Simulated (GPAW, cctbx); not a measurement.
# Spherical atoms fitted to a bonded crystal: ZrN

ZrN (space group Fm3̄m, No. 225), a = 4.585 Å. X-ray intensities were simulated from a density by PBE in GPAW (a 550 eV cutoff and 7 × 7 × 7 k-points), with known thermal motion and noise (60,000 counts for the strongest reflection, and 1.5 % on top), and then refined in cctbx with spherical atoms, as is usual. The goodness of fit tells how far the misfit exceeds the noise, for three ranges of the data; d is the spacing of the reflecting planes.

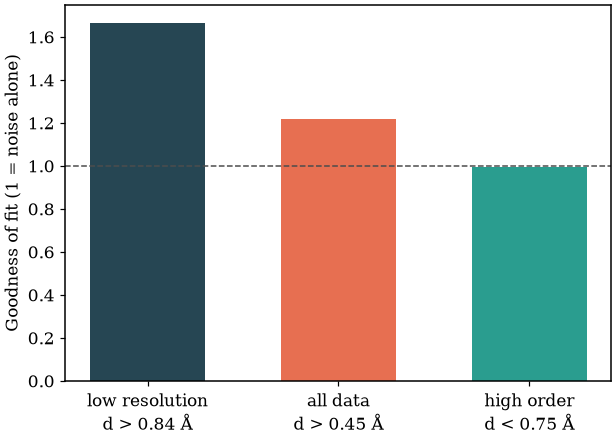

With the low-resolution data alone the goodness of fit is 1.7, with the high-order data 1.0. The shared and shifted outer electrons show at low angles; at high angles the cores do nearly all of the scattering, and they stay spherical. In all three fits the displacement parameters stay within 5 % or three standard uncertainties of the true ones.

```
          data  unique reflections  goodness of fit  R1 (%)
low resolution                  11             1.67    0.31
      all data                  46             1.22    0.24
    high order                  31             1.00    0.17
```

What the underlying runs cost (ZrN), on shared hosts:

| program | run | level | atoms | k-mesh | cutoff | hardware | runs | wall time |
| --- | --- | --- | --- | --- | --- | --- | --- | --- |
| GPAW | SCF and density | PBE | 2 | 7×7×7 | 550 eV | 4 MPI ranks of Arm Neoverse N1 | 1 | 10 s |
| cctbx | simulated reflections | – | – | – | – | 1 thread of Arm Neoverse N1 | 1 | 0.5 s |
| cctbx | refinement | – | – | – | – | 1 thread of Arm Neoverse N1 | 3 | 0.66 to 0.69 s each |

Each time is that of one step. Some steps read the files of earlier runs, which need not all be listed here.
